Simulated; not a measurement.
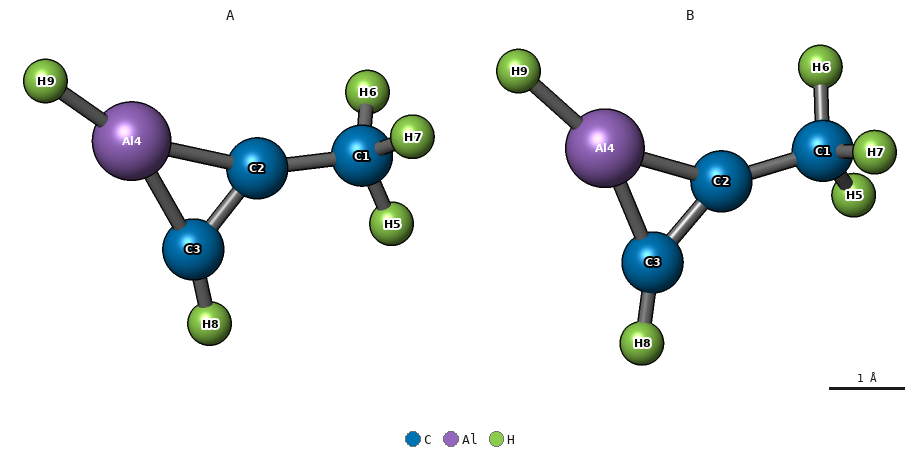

Two geometries of C3H5Al (coarse preliminary run), drawn at one scale. One is the start of a relaxation, the other its converged end. Style: ball-and-stick. Shown at a tilt.

All numbers below come from RKS PBE-D4/def2-SVP. Settings: force threshold 0.03 eV/Å; at most 200 steps.

Which one is relaxed?

Structure A is the relaxed one. The start comes from a force field. The energy falls by 79.4 kJ/mol in 8 accepted moves (9 points after the start). Largest force component: 4.3 eV/Å at the start, 0.017 eV/Å at the end. The line search rejected the trial step at point 4 of the run, counted from 0. The largest move after the best rigid fit is that of H8, 0.61 Å. By element the largest moves are H 0.61 Å, Al 0.24 Å, C 0.22 Å. Near-neighbour distances that change, for instance: C2–Al4 1.790 → 1.890 Å, C3–Al4 1.787 → 1.872 Å, Al4–H9 1.668 → 1.587 Å, C1–H6 1.185 → 1.110 Å. Among the angles between lasting bonds that change: C2–C3–H8 146.3° → 126.9°, Al4–C3–H8 145.8° → 164.1°, C1–C2–C3 146.0° → 130.9°. Among other motions, torsion angles change about C1–C2 by about 25°.

The run behind this (9 atoms in its input) took 14 s of wall time on 2 threads of Arm Neoverse V1. Launch command: `dft run in.yaml --threads 2 --pin off --events-out ev --progress --plain --max-ram 4352MiB`. The host was shared, and the program was a development build.
